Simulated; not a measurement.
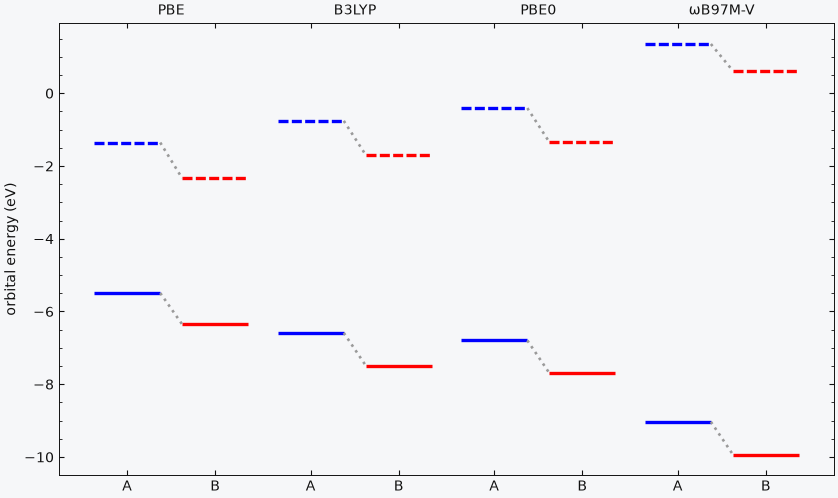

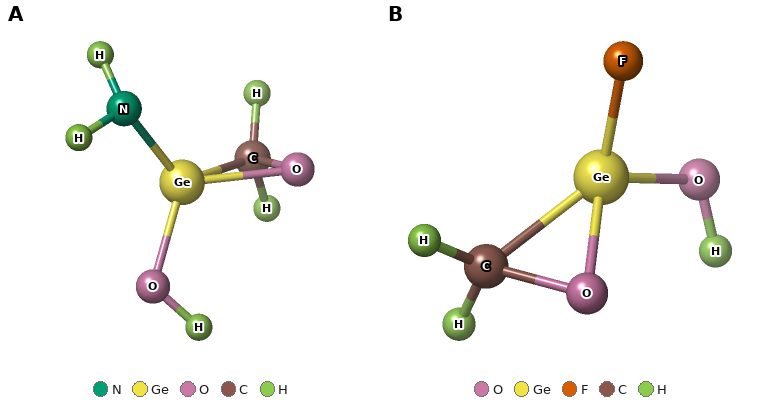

One change: A, CH₅GeNO₂ (SMILES [NH2][Ge@@]1([OH])[CH2][O]1), becomes B, CH₃FGeO₂ (SMILES [OH][Ge@@]1([F])[CH2][O]1). NH₂ on Ge is replaced by F. HOMO (solid) and LUMO (dashed) computed in def2-TZVPP at PBE0-D4/def2-TZVP geometries, both minima by their frequencies, gas phase. Empty levels above zero depend strongly on the basis.

**What does the change do to HOMO and LUMO?**

PBE: the HOMO falls by 0.86 eV, the LUMO falls by 0.99 eV, and the separation goes from 4.14 to 4.01 eV. B3LYP: the HOMO falls by 0.90 eV, the LUMO falls by 0.94 eV, and the separation goes from 5.83 to 5.79 eV. PBE0: the HOMO falls by 0.90 eV, the LUMO falls by 0.94 eV, and the separation goes from 6.39 to 6.35 eV. ωB97M-V: the HOMO falls by 0.90 eV, the LUMO falls by 0.74 eV, and the separation goes from 10.39 to 10.55 eV.

**Do the functionals agree on the effect?**

They agree on the direction for both levels; the HOMO shift lies between −0.90 and −0.86 eV and the LUMO shift between −0.99 and −0.74 eV, while the separations themselves differ by up to 6.5 eV between functionals.
